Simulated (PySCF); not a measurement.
The calculation's input:

```
{"job": {"xc": "PBE0", "basis": "pcSseg-1", "kind": "nmr", "pop": true}, "charge": 0, "multiplicity": 1}
C      1.973059    -0.178360     0.026470
C      0.618236    -0.086790     0.680195
O      0.468643    -0.218844     1.872300
C     -0.559611     0.167904    -0.232846
C     -1.884994     0.117269     0.489953
F     -2.902436     0.370027    -0.397712
H      2.136397     0.654945    -0.673771
H      2.755196    -0.189579     0.795647
H      2.032370    -1.109110    -0.561371
H     -0.544591    -0.561200    -1.061574
H     -0.427528     1.155719    -0.709183
H     -2.043210    -0.873706     0.945910
H     -1.915000     0.865348     1.298083
```

Command:

```sh
OMP_NUM_THREADS=1 python ens_run.py task.json out
```

Geometry: PBE0-D3(BJ)/def2-SVP.

Computed with PySCF 2.14.0, PBE0/pcSseg-1, SCF density, gas phase, non-relativistic.

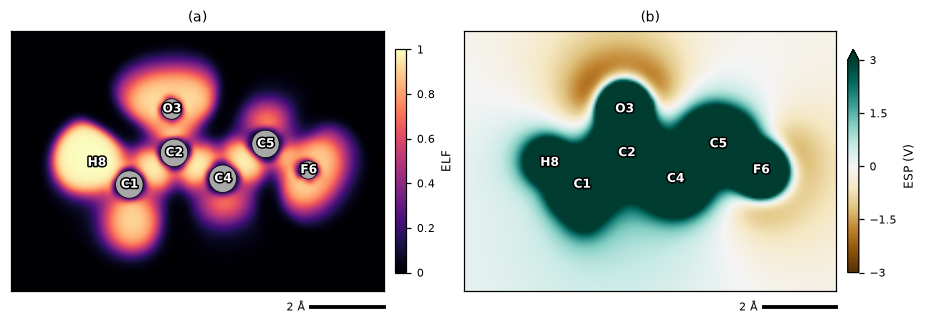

C4H7FO (SMILES CC(=O)CCF). (a) ELF; (b) electrostatic potential on the plane of atoms C4, C5 and F6. Grey discs cover the atomic cores in the ELF map.

Question: What does the map show?

Answer: The plane passes through C, O, F and H nuclei. C–O (1.21 Å): the ELF peaks at about 0.85 between the atoms (a multiple bond). C–F (1.37 Å): the ELF peaks at about 0.85 between the atoms, as expected for a polar covalent bond. C–C (1.51 Å): the ELF peaks at about 0.95 between the atoms (a shared electron pair). C–H (1.10 Å): the ELF climbs to about 1 towards the hydrogen, as it does in any bond to H: a covalent bond by its length. The ELF also peaks beside F6 and O3, away from the bonds: lone-pair regions. Outside the dense part of the molecule the potential is most negative (−2.0 V) near O3.

The PBE0/pcSseg-1 NMR shielding run behind this (13 atoms in its input) took 13 s (wall time) on one thread of Arm Neoverse V2, with a peak memory of 0.72 GiB. The host was shared with other jobs, which can slow a run.
